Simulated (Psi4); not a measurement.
## Single-point calculation of BH₂Cl

- system: BH₂Cl
- method: CCSD(T)/def2-SVP, RHF (Psi4 1.11)

The geometry comes from this level: PBE0-D4/def2-TZVP.

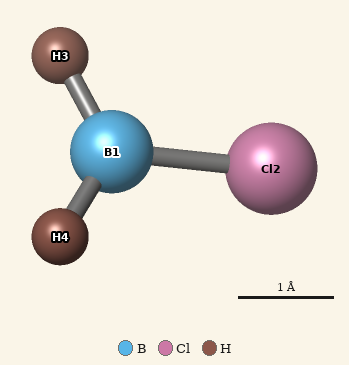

*The input geometry (ball-and-stick view, seen at a tilt; atoms are numbered from 1 in the order of the input).*

### Input file (bclh2.dat)
```
memory 1.6 GB

molecule {
  B     -0.116700     0.021700    -0.075300
  Cl     1.365000    -0.395300     0.721200
  H     -1.106200    -0.559500     0.240400
  H     -0.086600     0.872800    -0.906600
  symmetry c1
}

set basis def2-SVP
set puream true
set scf_type pk
set num_frozen_docc 6
set d_convergence 1e-08
set e_convergence 1e-08

energy("ccsd(t)")
print_variables()
```

Launch command:
```bash
psi4 -n 1 bclh2.dat bclh2.out
```

### What the program printed
```
Psi4 1.11 release

   => Loading Basis Set <=

    Name: DEF2-SVP
    Role: ORBITAL
    Keyword: BASIS

         ---------------------------------------------------------
                                   SCF
                              RHF Reference
                        1 Threads,   1525 MiB Core
         ---------------------------------------------------------

  ==> Geometry <==

    Molecular point group: c1
    Full point group: C1

    Geometry (in Angstrom), charge = 0, multiplicity = 1:

       Center              X                  Y                   Z               Mass
    ------------   -----------------  -----------------  -----------------  -----------------
         B           -1.059437533488     0.298163453928    -0.569512144441    11.009305360000
         CL           0.422262466512    -0.118836546072     0.226987855559    34.968852682000
         H           -2.048937533488    -0.283036546072    -0.253812144441     1.007825032230
         H           -1.029337533488     1.149263453928    -1.400812144441     1.007825032230

  Running in c1 symmetry.

  Rotational constants: A =      7.59155  B =      0.52730  C =      0.49305 [cm^-1]
  Rotational constants: A = 227588.80103  B =  15807.98985  C =  14781.30193 [MHz]
  Nuclear repulsion =   37.783015982108225

  Charge       = 0
  Multiplicity = 1
  Electrons    = 24
  Nalpha       = 12
  Nbeta        = 12

  ==> Algorithm <==

  SCF Algorithm Type is PK.
  DIIS enabled.
  MOM disabled.
  Fractional occupation disabled.
  Guess Type is SAD.
  Energy threshold   = 1.00e-08
  Density threshold  = 1.00e-08
  Integral threshold = 1.00e-12

  ==> Primary Basis <==

  Basis Set: DEF2-SVP
    Blend: DEF2-SVP
    Number of shells: 20
    Number of basis functions: 42
    Number of Cartesian functions: 44
    Spherical Harmonics?: true
    Max angular momentum: 2

  ==> Integral Setup <==

  Using in-core PK algorithm.
   Calculation information:
      Number of atoms:                   4
      Number of AO shells:              20
      Number of primitives:             40
      Number of atomic orbitals:        44
      Number of basis functions:        42

      Integral cutoff                 1.00e-12
      Number of threads:                 1

  Performing in-core PK
  Using 816312 doubles for integral storage.
  We computed 21942 shell quartets total.
  Whereas there are 22155 unique shell quartets.

  ==> DiskJK: Disk-Based J/K Matrices <==

    J tasked:                  Yes
    K tasked:                  Yes
    wK tasked:                  No
    Memory [MiB]:             1144
    Schwarz Cutoff:          1E-12

  Minimum eigenvalue in the overlap matrix is 1.8743197806E-02.
  Reciprocal condition number of the overlap matrix is 4.6600432549E-03.
    Using symmetric orthogonalization.

  ==> Pre-Iterations <==

  SCF Guess: Superposition of Atomic Densities via on-the-fly atomic UHF (no occupation information).

   -------------------------
    Irrep   Nso     Nmo
   -------------------------
     A         42      42
   -------------------------
    Total      42      42
   -------------------------

  ==> Iterations <==

                        Total Energy        Delta E     RMS |[F,P]|

   @RHF iter SAD:  -484.69268568630224   -4.84693e+02   0.00000e+00
   @RHF iter   1:  -485.19574297468773   -5.03057e-01   2.35320e-03 ADIIS/DIIS
   @RHF iter   2:  -485.20387675433750   -8.13378e-03   6.30391e-04 ADIIS/DIIS
   @RHF iter   3:  -485.20475074701494   -8.73993e-04   2.71693e-04 ADIIS/DIIS
   @RHF iter   4:  -485.20488340218924   -1.32655e-04   6.15625e-05 DIIS
   @RHF iter   5:  -485.20489791831289   -1.45161e-05   1.78946e-05 DIIS
   @RHF iter   6:  -485.20489909147784   -1.17316e-06   3.19837e-06 DIIS
   @RHF iter   7:  -485.20489911895277   -2.74749e-08   5.76925e-07 DIIS
   @RHF iter   8:  -485.20489911956452   -6.11749e-10   8.39499e-08 DIIS
   @RHF iter   9:  -485.20489911958066   -1.61435e-11   8.90832e-09 DIIS
  Energy and wave function converged.

  ==> Post-Iterations <==

    Orbital Energies [Eh]
    ---------------------

    Doubly Occupied:

       1A   -104.796980     2A    -10.561715     3A     -8.036185
       4A     -8.034218     5A     -8.033447     6A     -7.671531
       7A     -1.114384     8A     -0.699340     9A     -0.564965
      10A     -0.542257    11A     -0.485141    12A     -0.435929

    Virtual:

      13A      0.076296    14A      0.233192    15A      0.257607
      16A      0.308285    17A      0.316666    18A      0.395555
      19A      0.440745    20A      0.479326    21A      0.780702
      22A      0.811457    23A      0.855143    24A      0.903760
      25A      0.998963    26A      1.015461    27A      1.021752
      28A      1.103354    29A      1.157563    30A      1.158804
      31A      1.298801    32A      1.480809    33A      1.523916
      34A      1.576498    35A      1.576639    36A      1.799751
      37A      1.977841    38A      2.131748    39A      2.141359
      40A      2.366806    41A      2.875367    42A      2.893400

    Final Occupation by Irrep:
              A
    DOCC [    12 ]
    NA   [    12 ]
    NB   [    12 ]

  @RHF Final Energy:  -485.20489911958066

   => Energetics <=

    Nuclear Repulsion Energy =             37.7830159821082248
    One-Electron Energy =                -744.0236433959519218
    Two-Electron Energy =                 221.0357282942629809
    Total Energy =                       -485.2048991195806593

Computation Completed

Properties will be evaluated at   0.000000,   0.000000,   0.000000 [a0]

Properties computed using the SCF density matrix

 Multipole Moments:

 ------------------------------------------------------------------------------------
     Multipole            Electronic (a.u.)      Nuclear  (a.u.)        Total (a.u.)
 ------------------------------------------------------------------------------------

 L = 1.  Multiply by 2.5417464519 to convert [e a0] to [Debye]
 Dipole X            :          1.9920294           -2.2620037           -0.2699743
 Dipole Y            :         -0.5604743            0.6365030            0.0760287
 Dipole Z            :          1.0706500           -1.2158337           -0.1451836
 Magnitude           :                                                    0.3158240

 ------------------------------------------------------------------------------------

	total time  =          1 seconds =       0.02 minutes
 MINTS: Wrapper to libmints.

   Calculation information:
      Number of threads:                 1
      Number of atoms:                   4
      Number of AO shells:              20
      Number of SO shells:              20
      Number of primitives:             40
      Number of atomic orbitals:        44
      Number of basis functions:        42

      Number of irreps:                  1
      Integral cutoff                 1.00e-12
      Number of functions per irrep: [  42 ]

 OEINTS: Overlap, kinetic, potential, dipole, and quadrupole integrals
         stored in file 35.

      Computing two-electron integrals...done
      Computed 388850 non-zero two-electron integrals.
        Stored in file 33.

	Wfn Parameters:
	--------------------
	Wavefunction         = CCSD_T
	Number of irreps     = 1
	Number of MOs        = 42
	Number of active MOs = 36
	AO-Basis             = NONE
	Semicanonical        = false
	Reference            = RHF
	Print Level          = 1

	IRREP	# MOs	# FZDC	# DOCC	# SOCC	# VIRT	# FZVR
	-----	-----	------	------	------	------	------
	 A	   42	    6	    6	    0	    30	    0
	Transforming integrals...
	IWL integrals will be deleted.
	(OO|OO)...
	Presorting SO-basis two-electron integrals.
	Sorting File: SO Ints (nn|nn) nbuckets = 1
	Constructing frozen core operators
	Starting first half-transformation.
	Sorting half-transformed integrals.
	First half integral transformation complete.
	Starting second half-transformation.
	Two-electron integral transformation complete.
	(OO|OV)...
	Starting second half-transformation.
	Two-electron integral transformation complete.
	(OO|VV)...
	Starting second half-transformation.
	Two-electron integral transformation complete.
	(OV|OO)...
	Starting first half-transformation.
	Sorting half-transformed integrals.
	First half integral transformation complete.
	Starting second half-transformation.
	Two-electron integral transformation complete.
	(OV|OV)...
	Starting second half-transformation.
	Two-electron integral transformation complete.
	(OV|VV)...
	Starting second half-transformation.
	Two-electron integral transformation complete.
	(VV|OO)...
	Starting first half-transformation.
	Sorting half-transformed integrals.
	First half integral transformation complete.
	Starting second half-transformation.
	Two-electron integral transformation complete.
	(VV|OV)...
	Starting second half-transformation.
	Two-electron integral transformation complete.
	(VV|VV)...
	Starting second half-transformation.
	Two-electron integral transformation complete.
	Frozen core energy     =   -492.10530047542886

	Size of irrep 0 of <ab|cd> integrals:      0.810 (MW) /      6.480 (MB)
	Total:                                     0.810 (MW) /      6.480 (MB)

	Size of irrep 0 of <ia|bc> integrals:      0.162 (MW) /      1.296 (MB)
	Total:                                     0.162 (MW) /      1.296 (MB)

	Size of irrep 0 of tijab amplitudes:       0.032 (MW) /      0.259 (MB)
	Total:                                     0.032 (MW) /      0.259 (MB)

	Nuclear Rep. energy          =     37.78301598210822
	SCF energy                   =   -485.20489911958066
	One-electron energy          =    -54.08119571842224
	Two-electron energy          =     23.19858109216101
	Reference energy             =   -485.20489911958185

	total time  =          0 seconds =       0.00 minutes
            **************************
            *                        *
            *        CCENERGY        *
            *                        *
            **************************

    Nuclear Rep. energy (wfn)     =   37.783015982108225
    SCF energy          (wfn)     = -485.204899119580659
    Reference energy    (file100) = -485.204899119581853

    Input parameters:
    -----------------
    Wave function   =     CCSD_T
    Reference wfn   =     RHF
    Brueckner       =     No
    Memory (Mbytes) =     1600.0
    Maxiter         =     50
    R_Convergence   =     1.0e-07
    E_Convergence   =     1.0e-08
    Restart         =     Yes
    DIIS            =     Yes
    AO Basis        =     NONE
    ABCD            =     NEW
    Cache Level     =     2
    Cache Type      =     LOW
    Print Level     =     1
    Num. of threads =     1
    # Amps to Print =     10
    Print MP2 Amps? =     No
    Analyze T2 Amps =     No
    Print Pair Ener =     No
    Local CC        =     No
    SCS-MP2         =     False
    SCSN-MP2        =     False
    SCS-CCSD        =     False

MP2 correlation energy -0.2213478083225412
                Solving CC Amplitude Equations
                ------------------------------
  Iter             Energy              RMS        T1Diag      D1Diag    New D1Diag    D2Diag
  ----     ---------------------    ---------   ----------  ----------  ----------   --------
     0        -0.221347808322541    0.000e+00    0.000000    0.000000    0.000000    0.115409
     1        -0.241707173420075    4.944e-02    0.008090    0.024331    0.024331    0.125764
     2        -0.248444018251928    1.577e-02    0.009989    0.030556    0.030556    0.132806
     3        -0.249378541281187    6.772e-03    0.011753    0.036768    0.036768    0.134298
     4        -0.249362737292393    2.585e-03    0.012788    0.040698    0.040698    0.134351
     5        -0.249364350781554    7.696e-04    0.013105    0.041958    0.041958    0.134255
     6        -0.249364297108403    1.692e-04    0.013160    0.042178    0.042178    0.134232
     7        -0.249364754516635    3.945e-05    0.013162    0.042194    0.042194    0.134231
     8        -0.249364998715137    1.101e-05    0.013164    0.042200    0.042200    0.134232
     9        -0.249364844662155    3.001e-06    0.013164    0.042200    0.042200    0.134232
    10        -0.249364857015339    8.880e-07    0.013164    0.042200    0.042200    0.134232
    11        -0.249364870783917    2.456e-07    0.013164    0.042200    0.042200    0.134232
    12        -0.249364881224768    7.787e-08    0.013164    0.042200    0.042200    0.134232
    13        -0.249364882276446    2.224e-08    0.013164    0.042200    0.042200    0.134232
    14        -0.249364882172611    6.751e-09    0.013164    0.042200    0.042200    0.134232

    Iterations converged.

    Largest TIA Amplitudes:
              4   0         0.0383788357
              4   7         0.0157129253
              4  17        -0.0061685948
              5  18        -0.0058876216
              3  19        -0.0053302024
              2   4         0.0047562384
              1   2         0.0045136197
              1   1         0.0039656856
              2   8         0.0038366283
              4  20         0.0037118933

    Largest TIjAb Amplitudes:
      3   3   6   6        -0.0388689365
      4   4   0   0        -0.0387655505
      1   1   0   0        -0.0349017313
      4   4  14  14        -0.0316593920
      4   4  17  17        -0.0265649407
      4   4  12  12        -0.0263867252
      4   4  11  11        -0.0255316103
      1   3   3   6         0.0248682174
      3   1   6   3         0.0248682174
      1   1   3   3        -0.0232759012

    SCF energy       (wfn)                    = -485.204899119580659
    Reference energy (file100)                = -485.204899119581853

    Opposite-spin MP2 correlation energy      =   -0.171401146422566
    Same-spin MP2 correlation energy          =   -0.049946661899975
    Singles MP2 correlation energy            =   -0.000000000000000
    MP2 correlation energy                    =   -0.221347808322541
      * MP2 total energy                      = -485.426246927904401

    Opposite-spin CCSD correlation energy     =   -0.200614129394970
    Same-spin CCSD correlation energy         =   -0.048750752777641
    Singles CCSD correlation energy           =    0.000000000000000
    CCSD correlation energy                   =   -0.249364882172611
      * CCSD total energy                     = -485.454264001754439

            **************************
            *                        *
            *        CCTRIPLES       *
            *                        *
            **************************

    Wave function   =    CCSD_T
    Reference wfn   =      RHF

    Nuclear Rep. energy (wfn)                =   37.783015982108225
    SCF energy          (wfn)                = -485.204899119580659
    Reference energy    (file100)            = -485.204899119581853
    CCSD energy         (file100)            =   -0.249364882172611
    Total CCSD energy   (file100)            = -485.454264001754439

    Number of ijk index combinations:               56
    Approx. words needed per explicit thread:          108000
    Number of threads for explicit ijk threading:    1

    MKL num_threads set to 1 for explicit threading.

    (T) energy                                =   -0.005569793654737
      * CCSD(T) total energy                  = -485.459833795409224

  Variable Map:
  ----------------------------------------------------------------------------
  "(T) CORRECTION ENERGY"                 =>      -0.005569793655
  "CC D1 DIAGNOSTIC"                      =>       0.042200334472
  "CC D2 DIAGNOSTIC"                      =>       0.134231670668
  "CC NEW D1 DIAGNOSTIC"                  =>       0.042200334472
  "CC T1 DIAGNOSTIC"                      =>       0.013163837260
  "CCSD CORRELATION ENERGY"               =>      -0.249364882173
  "CCSD DOUBLES ENERGY"                   =>      -0.249364882173
  "CCSD ITERATIONS"                       =>      14.000000000000
  "CCSD OPPOSITE-SPIN CORRELATION ENERGY" =>      -0.200614129395
  "CCSD SAME-SPIN CORRELATION ENERGY"     =>      -0.048750752778
  "CCSD SINGLES ENERGY"                   =>       0.000000000000
  "CCSD TOTAL ENERGY"                     =>    -485.454264001754
  "CCSD(T) CORRELATION ENERGY"            =>      -0.254934675827
  "CCSD(T) TOTAL ENERGY"                  =>    -485.459833795409
  "CURRENT CORRELATION ENERGY"            =>      -0.254934675827
  "CURRENT ENERGY"                        =>    -485.459833795409
  "CURRENT REFERENCE ENERGY"              =>    -485.204899119581
  "DD SOLVATION ENERGY"                   =>       0.000000000000
  "HF KINETIC ENERGY"                     =>     485.066463284271
  "HF POTENTIAL ENERGY"                   =>    -970.271362403851
  "HF TOTAL ENERGY"                       =>    -485.204899119581
  "HF VIRIAL RATIO"                       =>       2.000285395602
  "MP2 CORRELATION ENERGY"                =>      -0.221347808323
  "MP2 DOUBLES ENERGY"                    =>      -0.221347808323
  "MP2 OPPOSITE-SPIN CORRELATION ENERGY"  =>      -0.171401146423
  "MP2 SAME-SPIN CORRELATION ENERGY"      =>      -0.049946661900
  "MP2 SINGLES ENERGY"                    =>      -0.000000000000
  "MP2 TOTAL ENERGY"                      =>    -485.426246927904
  "NUCLEAR REPULSION ENERGY"              =>      37.783015982108
  "ONE-ELECTRON ENERGY"                   =>    -744.023643395952
  "PCM POLARIZATION ENERGY"               =>       0.000000000000
  "PE ENERGY"                             =>       0.000000000000
  "SCF ITERATION ENERGY"                  =>    -485.204899119581
  "SCF ITERATIONS"                        =>       9.000000000000
  "SCF TOTAL ENERGY"                      =>    -485.204899119581
  "TWO-ELECTRON ENERGY"                   =>     221.035728294263

  Array Variable Map:
  ----------------------------------------------------------------------------
  "CURRENT DIPOLE"                        =>      -0.269974302828 ... -0.145183635719 1 by 3
  "SCF DIPOLE"                            =>      -0.269974302828 ... -0.145183635719 1 by 3
  "SCF TOTAL ENERGIES"                    =>    -484.692685686302 ... -485.204899119581 1 by 10

    Psi4 run time: 0:00:02.84
```

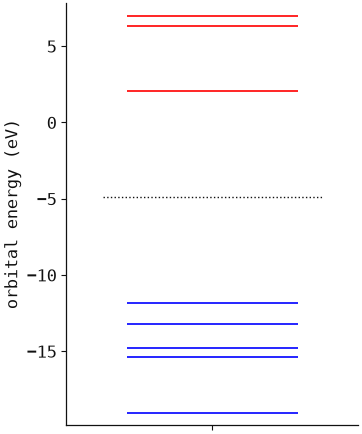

*Orbital energies near the frontier (SCF reference); the dotted line parts filled from empty levels, and levels within 0.02 eV of each other stand side by side.*

Highest filled −11.86 eV, lowest empty 2.08 eV, 13.94 eV apart.

### Results in brief

```csv
quantity,value
outcome,converged
total energy,−485.459834 hartree
SCF energy,−485.204899 hartree
MP2 energy,−485.426247 hartree
CCSD energy,−485.454264 hartree
correlation energy,−0.254935 hartree
(T) correction,−0.005570 hartree
basis functions,42
T1 diagnostic,0.013
HOMO of the SCF reference,−11.86 eV
LUMO of the SCF reference,2.08 eV
hardware,"1 thread of Intel Xeon @ 2.50GHz (Skylake/Cascade Lake), 12 GiB of memory available, shared host"
wall time,4.5 s
peak memory,0.21 GiB
```
